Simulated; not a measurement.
# PbI2/CaI2: a barrier between doped leads, part 3 of 3

Wanted: conductance against doping for PbI2/CaI2. The lead is PbI2 1T layers and the layer set into it CaI2 1T layers, on a common net of side 4.49 Å (-2.0 % and +0.0 % against typed lattice constants near PBE's). Layer spacings come from each crystal relaxed along the normal on that net, and the joins take the mean spacing. The first steps treat the bulk crystals alone.

PBE+D3(BJ) DFT, plane waves, PAW files (the session's first sound run).

So far, transmission at the Fermi level, one spin: step 6 (conductance between doped leads, carrier density 2e20 …) 0.00430. Also lead channels at the Fermi level, one spin: step 6 0.0330.

The structure was built from a prototype and need not be the compound's stable phase.

## Step 7: Conductance between doped leads, carrier density 1e20 electrons a cm³

Level of this step: PBE DFT, plane waves, PAW files; ballistic transmission by layer matching, the first crystal as both leads.

Another carrier density.

File input.yaml:

```yaml
crystal:
  lattice:
    - [4.49, 0.0, 0.0]
    - [-2.245, 3.888454063, 0.0]
    - [0.0, 0.0, 49.2183261277]
  atoms:
    - { symbol: I, position: [0.3333333333, 0.6666666667, 0.0] }
    - { symbol: Pb, position: [0.0, 0.0, 0.0391612072] }
    - { symbol: I, position: [0.6666666667, 0.3333333333, 0.0783224145] }
    - { symbol: I, position: [0.3333333333, 0.6666666667, 0.1434558649] }
    - { symbol: Pb, position: [0.0, 0.0, 0.1826170722] }
    - { symbol: I, position: [0.6666666667, 0.3333333333, 0.2217782794] }
    - { symbol: I, position: [0.3333333333, 0.6666666667, 0.2869117299] }
    - { symbol: Pb, position: [0.0, 0.0, 0.3260729371] }
    - { symbol: I, position: [0.6666666667, 0.3333333333, 0.3652341444] }
    - { symbol: I, position: [0.3333333333, 0.6666666667, 0.4303675948] }
    - { symbol: Pb, position: [0.0, 0.0, 0.4695288021] }
    - { symbol: I, position: [0.6666666667, 0.3333333333, 0.5086900093] }
    - { symbol: I, position: [0.3333333333, 0.6666666667, 0.5738234598] }
    - { symbol: Pb, position: [0.0, 0.0, 0.612984667] }
    - { symbol: I, position: [0.6666666667, 0.3333333333, 0.6521458743] }
    - { symbol: I, position: [0.3333333333, 0.6666666667, 0.7172793247] }
    - { symbol: Pb, position: [0.0, 0.0, 0.756440532] }
    - { symbol: I, position: [0.6666666667, 0.3333333333, 0.7956017392] }
    - { symbol: I, position: [0.3333333333, 0.6666666667, 0.8621515419] }
    - { symbol: Ca, position: [0.0, 0.0, 0.8978008696] }
    - { symbol: I, position: [0.6666666667, 0.3333333333, 0.9334501973] }
total_charge: -0.08593
kpoints:
  mp_grid: { grid: [12, 12, 3] }
scf:
  occupations: { method: fermi_dirac, width: 0.02585 }
  max_iter: 120
hamiltonian:
  xc: pbe
output:
  eigenvalues: true
  transmission: { leads: [[7, 10]], kmesh: [24, 24] }
  write_potential: true
  write_density: true
  volumetric_format: npy
```

Launch:

```
dft run input.yaml --threads 8 --pin off --max-ram 16384MiB --backend cpu --events-out ev --progress --plain --runs-dir out
```

Numbers of over 12 decimals in the logs are rounded to 6 here.

Log:

```text
[...]
Crystal: 21 atoms, lattice volume = 859.311 Å³
Basis set: ecut = 420 eV, 16815 PW (Γ)
Bands: 200, of which v1, the nominal top of the filled ones, is band 166 counted from 1 (165 counted from 0)
Symmetry: 12 space group operations
[...]
k-points: 50 of 432
[...]
SCF iter   1: F=—  HF=-178451.909863 eV  |F-HF|=—  |Δ(HF+E_count)|=         —  Δρ=7.58e-4  dr2=1.56e-2  ethr=1.77e-3  ⟨swp⟩=10.0  Hψ=49452  notcnv=0  defer=87
[...]
SCF iter  10: F=-178451.905566 eV  HF=-178451.905566 eV  |F-HF|=3.81e-9  |Δ(HF+E_count)|=   5.06e-8  Δρ=8.05e-7  dr2=8.57e-9  ethr=3.01e-11  ⟨swp⟩=3.0  Hψ=19830  notcnv=0
SCF 1 converged in 10 iterations: F = -178451.905566 eV  dr2 = 8.57e-9
[...]
transmission: 381 of 3782 steps passed
transmission: 769 of 3782 steps passed
[...]
transmission: 3782 of 3782 steps passed
Second SCF, for the conductance: iteration 1, dr2 2.124e-5 eV
Second SCF, for the conductance: iteration 2, dr2 1.123e-5 eV
Second SCF, for the conductance: iteration 3, dr2 4.486e-6 eV
Second SCF, for the conductance: iteration 4, dr2 2.526e-7 eV
Second SCF, for the conductance: iteration 5, dr2 1.414e-8 eV
transmission: 381 of 3782 steps passed
transmission: 769 of 3782 steps passed
[...]
transmission: 3782 of 3782 steps passed
SCF converged after 10 iterations
Free energy (F): -178451.905566 eV
[...]
Internal energy: -178451.902892 eV  (E = F + TS)
E sigma→0 (E₀):  -178451.904229 eV
Entropy (-TS):   -0.002673 eV (-0.127 meV/atom)
Fermi energy:    7.842028 eV
[...]
--- Band table (eV; the first three rows and the last of 50) ---
  k-point 0: bands = [... 162 lower, 4.9222, 5.1957, 5.2845, 5.4038, 7.6400, 7.6822, 7.7273, 7.8132, ... 30 higher]
  k-point 1: bands = [... 162 lower, 5.0126, 5.1458, 5.3107, 5.3980, 7.6444, 7.6710, 7.7398, 7.8036, ... 30 higher]
  k-point 2: bands = [... 162 lower, 5.0797, 5.2035, 5.2766, 5.3349, 7.8773, 7.8914, 7.9420, 7.9859, ... 30 higher]
  k-point 49: bands = [... 162 lower, 4.7358, 4.8800, 5.0163, 5.1116, 8.4614, 8.4614, 8.5793, 8.5793, ... 30 higher]
--- Transmission ---
  basis      : 151 plane waves across, 62 finite elements along
  points     : 61, standing for a mesh of 24 x 24
[...]
filled         : 3.3 meV over the level at which it is neutral
    channels       : 1.215278e-2 a spin
[...]
slowest decay  : 0.0906 /Å at (0.0417, 0.0417)
  junction   : crystal 0 to crystal 0, 19.58 to 61.74 Å
    transmission   : 1.345553e-3 a spin
[...]
resistance     : 8.7543e-1 Ω µm² beyond half of each lead's own
```

Run time: 12 min. Hardware: 8 threads of Arm Neoverse V1, shared host; peak memory 15 GiB.

This step gave:

```
free energy                                   : -178451.9056 eV
Fermi energy                                  : 7.842 eV
transmission at the Fermi level, one spin     : 0.001346
lead channels at the Fermi level, one spin    : 0.01215
step of the lead's Hamiltonian over a period  : 8.7 meV
ballistic conductance of the lower lead       : 7.28e12 S/m²
junction conductance                          : 9.87e11 S/m²
error estimates by source, in the log's order : 3.1, 0, 82.1, 43.4, 1.8 %
resistance-area product beyond the leads      : 0.8754 Ω um²
```

One spin. The transmission, zone mean by energy, zero at the Fermi level of the second SCF:

```
energy (eV)  transmission, zone mean
     -0.259                        0
     -0.233                        0
     -0.207                        0
     -0.181                        0
     -0.155                   4.4e-4
     -0.129                   3.2e-4
     -0.103                  0.00449
     -0.078                  0.00231
     -0.052                  0.00178
     -0.026                  0.00154
      0.000                  0.00135
      0.026                  0.00410
      0.052                  0.00218
      0.078                  0.00319
      0.103                  0.00241
      0.129                  0.00198
      0.155                  0.00157
      0.181                  0.00115
      0.207                  0.00344
      0.233                  0.00290
      0.259                  0.00338
```

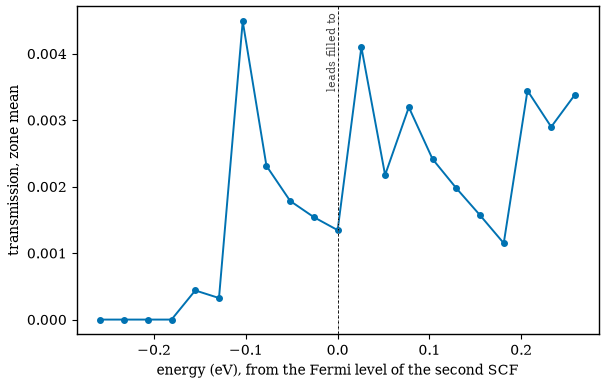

Transmission, zone mean against energy.

One spin. The open channels, zone mean by energy, zero at the Fermi level of the second SCF:

```
energy (eV)  open channels, zone mean
     -0.259                         0
     -0.233                         0
     -0.207                         0
     -0.181                         0
     -0.155                   0.00174
     -0.129                   0.00174
     -0.103                    0.0122
     -0.078                    0.0122
     -0.052                    0.0122
     -0.026                    0.0122
      0.000                    0.0122
      0.026                    0.0226
      0.052                    0.0226
      0.078                    0.0330
      0.103                    0.0330
      0.129                    0.0330
      0.155                    0.0312
      0.181                    0.0208
      0.207                    0.0729
      0.233                    0.0938
      0.259                     0.135
```

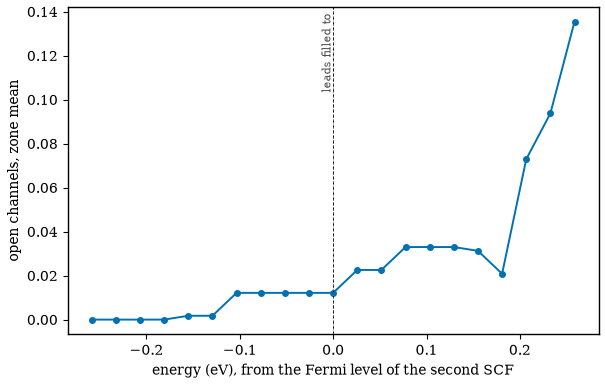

Open channels, zone mean against energy.

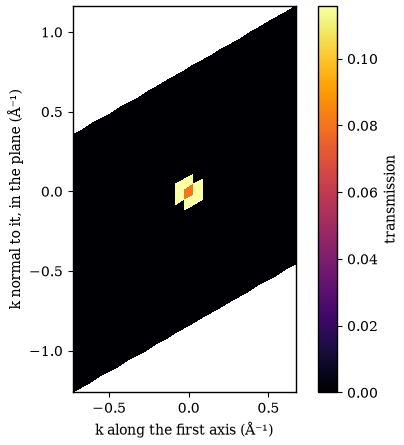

Transmission over k1 and k2. At 0.0000 eV from the Fermi level.

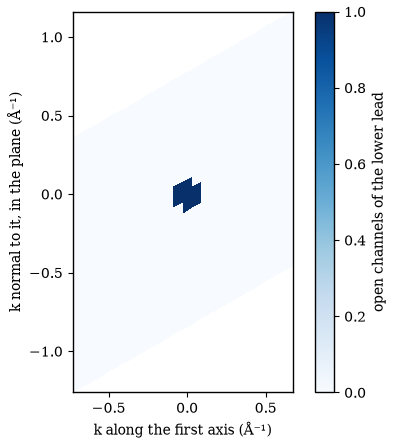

Open channels of the lower lead over k1 and k2. At 0.0000 eV from the Fermi level.

G = 9.9e11 S/m² (1/G = 1.01 Ω µm²), 0.72 times the step before of this kind, a change inside the error estimates. The largest error estimate is 82 %, from the mesh across the current. In the worse lead the potential repeats within 8.7 meV, which the program lets pass, though it still puts 43 % of error on the junction's conductance through them.

## Step 8: Conductance between doped leads, carrier density 1e21 electrons a cm³

Another carrier density.

Edit input.yaml of step 7 so:

```diff
@@ -27,3 +27,3 @@
     - { symbol: I, position: [0.6666666667, 0.3333333333, 0.9334501973] }
-total_charge: -0.08593
+total_charge: -0.85931
 kpoints:
```

Log:

```text
[...]
Crystal: 21 atoms, lattice volume = 859.311 Å³
Basis set: ecut = 420 eV, 16815 PW (Γ)
Bands: 200, of which v1, the nominal top of the filled ones, is band 166 counted from 1 (165 counted from 0)
Symmetry: 12 space group operations
[...]
k-points: 50 of 432
[...]
--- Transmission ---
  basis      : 151 plane waves across, 62 finite elements along
  points     : 61, standing for a mesh of 24 x 24
[...]
filled         : 2.6 meV under the level at which it is neutral
    channels       : 1.458333e-1 a spin
[...]
slowest decay  : 0.0453 /Å at (0.1667, 0.0417)
  junction   : crystal 0 to crystal 0, 19.58 to 61.74 Å
    transmission   : 1.709073e-2 a spin
[...]
resistance     : 8.8026e-2 Ω µm² beyond half of each lead's own
[key lines of the parts left out:]
SCF converged after 11 iterations
Free energy (F): -178445.701842 eV
Fermi energy:    8.116444 eV
```

Run time: 15 min. Hardware: 8 threads; peak memory 15 GiB.

One spin. The transmission, zone mean by energy, zero at the Fermi level of the second SCF:

```csv
energy (eV),"transmission, zone mean"
-0.259,8.4e-4
-0.233,0.00456
-0.207,0.00181
-0.181,0.00347
-0.155,0.00186
-0.129,0.00123
-0.103,8.6e-4
-0.078,6.1e-4
-0.052,0.00642
-0.026,0.00603
0.000,0.0171
0.026,0.0251
0.052,0.0439
0.078,0.0673
0.103,0.0886
0.129,0.120
0.155,0.117
0.181,0.125
0.207,0.116
0.233,0.137
0.259,0.178
```

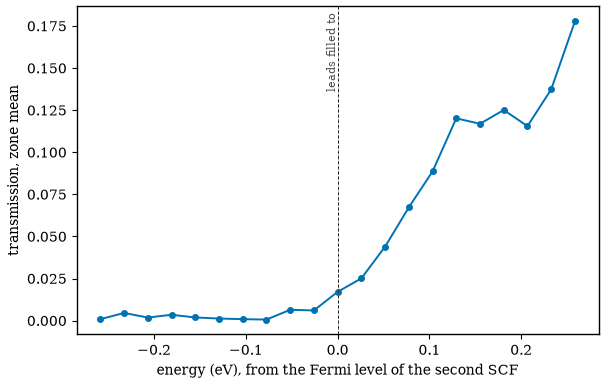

Transmission, zone mean, plotted against energy.

G = 9.7e12 S/m² (1/G = 0.103 Ω µm²), 9.8 times the step before of this kind. The largest error estimate is 31 %, from the mesh across the current. In the worse lead the potential repeats within 3.4 meV, which the program lets pass, though it still puts 18 % of error on the junction's conductance through them.

## Step 9: The runs side by side

This step: Conductance of a barrier between doped leads against the carrier density.

No new run: the results side by side.

All levels:

```csv
level,run,conductance_crystal_0,G (S/m²),resistance beyond half of each lead's own (Ω µm²),lead_level,core seconds
2e20,converged,1.24e13,1.38e12,0.6438,0,9147
1e20,converged,7.28e12,9.87e11,0.8754,0,5258
1e21,converged,6.60e13,9.69e12,0.08803,0,6535
```

## Step 10: Results

```yaml
conductance_2e20_electrons_a_cm3: 1.4e12 S/m²
conductance_1e20_electrons_a_cm3: 9.9e11 S/m²
conductance_1e21_electrons_a_cm3: 9.7e12 S/m²
```

What this shows: From 1e20 electrons a cm³ to 1e21 electrons a cm³ the conductance goes from 9.9e11 S/m² to 9.7e12 S/m², as the density to the power ln(9.82) / ln(10) = 0.99. The lead's own ballistic conductance grows with the power 0.96, on the same typed meshes. Against the lead's own ballistic conductance the layer passes 14 % at the lowest density and 15 % at the highest. The program's largest error estimate on these conductances is 82 %, from the mesh across the current, in the run that gave 9.9e11 S/m². The densities are means over the cell: the compensating background is uniform, while the carriers settle where the band edge favours them, so the layer is left charged and its barrier shifts with the density. The mesh is typed, not refined.

[Logs are printed without paths, hosts, clocks, repeated set-up lines and the standing remarks that a program may print on its own settings, such as how far it seeks lower states.]

[Hosts, paths, dates, database ids (printed as entryN), source tags and the programs' standing remarks are cut or masked in the printed files.]
